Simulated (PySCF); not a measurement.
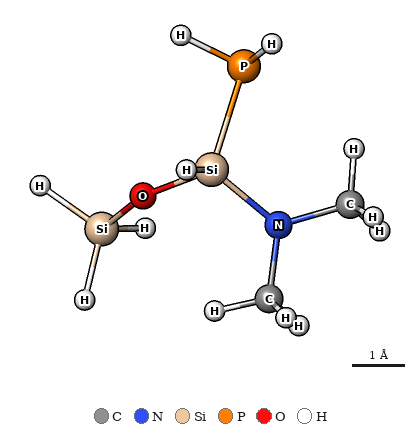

*The input geometry (ball-and-stick view, seen at a tilt).*

## C$_{2}$H$_{12}$NOPSi$_{2}$: excited-state calculation

C$_{2}$H$_{12}$NOPSi$_{2}$, computed with TDDFT PBE0/def2-SVPD, vertical, gas phase, core orbitals frozen in the response (PySCF 2.14.0).

The geometry comes from this level: GFN2-xTB.

## Log
```
coarse grid: 16632 points
cycle   1  E = -1132.5327673966  dE =  6.066e-01  |g| = 7.506e-01  |ddm| = 6.388e+00
cycle   2  E = -1132.3299498594  dE =  2.028e-01  |g| = 1.254e+00  |ddm| = 2.414e+00
cycle   3  E = -1132.6422450661  dE = -3.123e-01  |g| = 9.218e-02  |ddm| = 1.543e+00
cycle   4  E = -1132.6436565292  dE = -1.411e-03  |g| = 5.245e-02  |ddm| = 2.412e-01
cycle   5  E = -1132.6443174796  dE = -6.610e-04  |g| = 1.327e-02  |ddm| = 8.640e-02
cycle   6  E = -1132.6443550117  dE = -3.753e-05  |g| = 3.557e-03  |ddm| = 2.060e-02
cycle   7  E = -1132.6443578640  dE = -2.852e-06  |g| = 5.239e-04  |ddm| = 6.094e-03
final grid: 144864 points
cycle   8  E = -1132.7830319292  dE = -3.049e-05  |g| = 8.364e-03  |ddm| = 1.316e-01
cycle   9  E = -1132.7830159265  dE =  1.600e-05  |g| = 1.209e-02  |ddm| = 2.612e-02
cycle  10  E = -1132.7830476728  dE = -3.175e-05  |g| = 1.384e-03  |ddm| = 1.421e-02
cycle  11  E = -1132.7830480980  dE = -4.251e-07  |g| = 1.507e-04  |ddm| = 1.900e-03
cycle  12  E = -1132.7830481031  dE = -5.127e-09  |g| = 5.209e-05  |ddm| = 4.039e-04
cycle  13  E = -1132.7830481037  dE = -5.857e-10  |g| = 2.311e-05  |ddm| = 1.290e-04
```

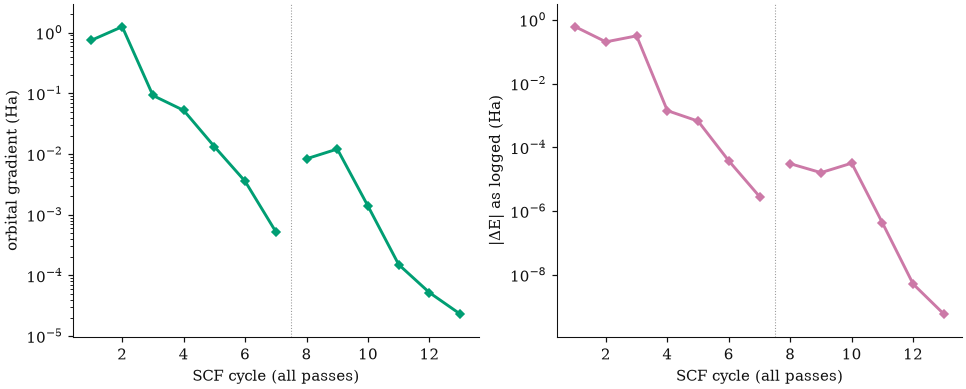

*Convergence of the self-consistent field: orbital gradient and size of the energy change against the SCF cycle. The dotted line marks the change from a coarse to the final integration grid.*

The first 7 cycles use a coarse grid, the final grid takes over at cycle 8, and the field converges after 13 cycles in all.

```
converged SCF energy = -1132.7830481037

Static polarisability (au): isotropic 113.747, principal 98.508 117.536 125.196

Singlet excitations
state   eV       nm        f      main configurations
  1   5.5169    224.7   0.01545   H->L 0.94
  2   5.7729    214.8   0.01747   H->L+1 0.92
  3   6.1747    200.8   0.00854   H-1->L 0.72, H-1->L+1 0.09
  4   6.2558    198.2   0.01555   H->L+2 0.84
  5   6.4165    193.2   0.01739   H->L+3 0.79
  6   6.5571    189.1   0.00789   H->L+5 0.37, H-1->L+1 0.33, H->L+4 0.10

Triplet excitations (Tamm-Dancoff, eV): 5.2777 5.5642
```

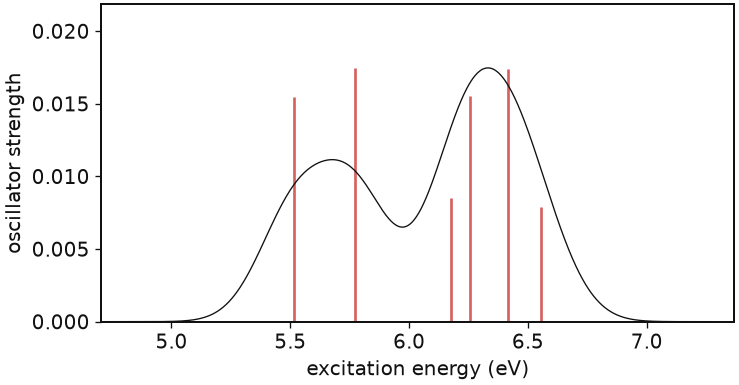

*Computed excitations as sticks (degenerate states added up, dark ones marked on the axis), with a Gaussian envelope of 0.35 eV full width at half maximum, scaled to the tallest.*

Of the 6 states the lowest lies at 5.52 eV (f = 0.015); the strongest line is at 5.77 eV, or 215 nm (f = 0.017).

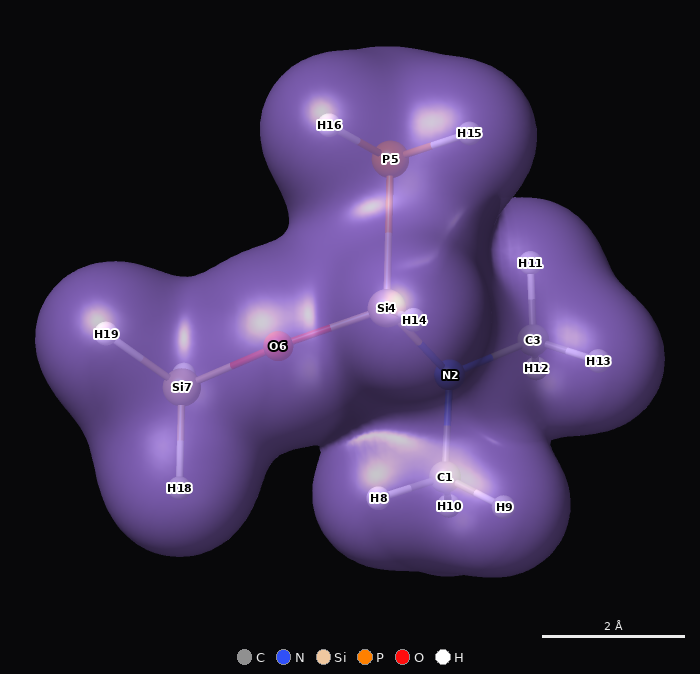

*Isosurface of the total electron density at 0.05 e/Å³ (purple), seen at an oblique angle.*

At this value the surface is in one piece. On the grid the lowest density along these lines, outside the cores, is 1.8 e/Å³ (C–N, 1.44 Å), 0.95 e/Å³ (Si–O, 1.62 Å), 0.94 e/Å³ (Si–N, 1.71 Å) and 0.65 e/Å³ (Si–P, 2.24 Å).

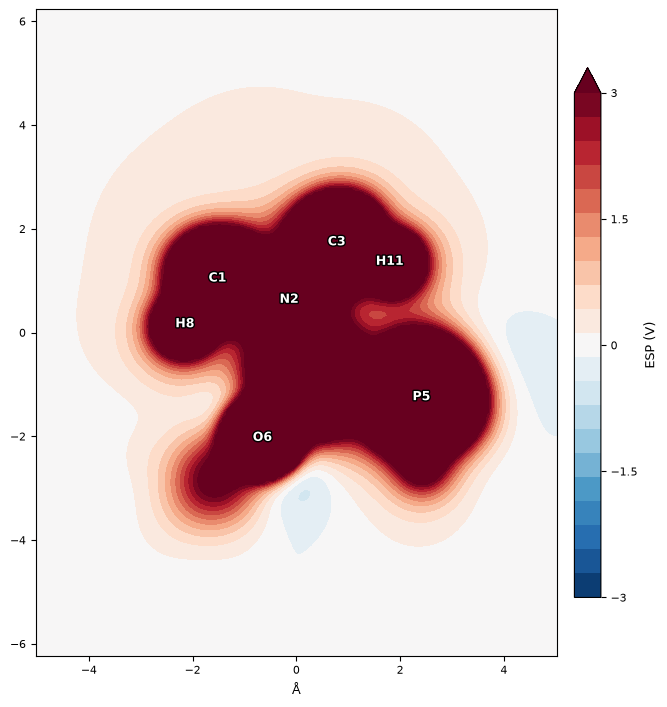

*Molecular electrostatic potential on the plane of atoms N2, C3 and H11.*

Atoms in the plane: C, N, P, O and H.

The run was set up as follows.

## The input
```
{"job": {"kind": "uv", "xc": "PBE0", "basis": "def2-SVPD", "nstates": 6, "ntriplets": 2}, "charge": 0, "multiplicity": 1}
C     -1.051249     1.149888    -1.217197
N     -0.978297     0.163436    -0.169195
C     -2.257261    -0.419151     0.147198
Si     0.336014     0.171238     0.931953
P      0.239795    -1.778761     2.020954
O      1.720057     0.265646     0.095087
Si     2.697340    -0.078181    -1.151466
H     -0.049132     1.496518    -1.450885
H     -1.662860     2.010447    -0.921980
H     -1.492249     0.707564    -2.114138
H     -2.125776    -1.195836     0.900379
H     -2.689665    -0.872144    -0.749130
H     -2.961788     0.329023     0.530324
H      0.455332     1.364512     1.785159
H     -0.506847    -1.285318     3.075551
H      1.429761    -1.577036     2.692412
H      2.187499    -1.231463    -1.888460
H      2.703676     1.122455    -1.989680
H      3.995843    -0.333586    -0.534348
```

The first line tells a small driver script what to run in PySCF; the rest is the geometry in Å.

Command:
```bash
OMP_NUM_THREADS=1 python <driver script> task.json out
```

## Results in brief

| quantity | value |
| --- | --- |
| outcome | converged |
| total energy | −1132.783048 hartree |
| HOMO | −6.53 eV |
| LUMO | 0.01 eV |
| dipole moment | 1.16 D |
| mean polarisability | 113.75 a.u. |
| lowest singlet excitation | 5.52 eV |
| hardware | 1 CPU thread, shared host |
| wall time | 63 s |
| peak memory | 1.1 GiB |

Hardware: one thread of Arm Neoverse V1. The machine was shared with other jobs.
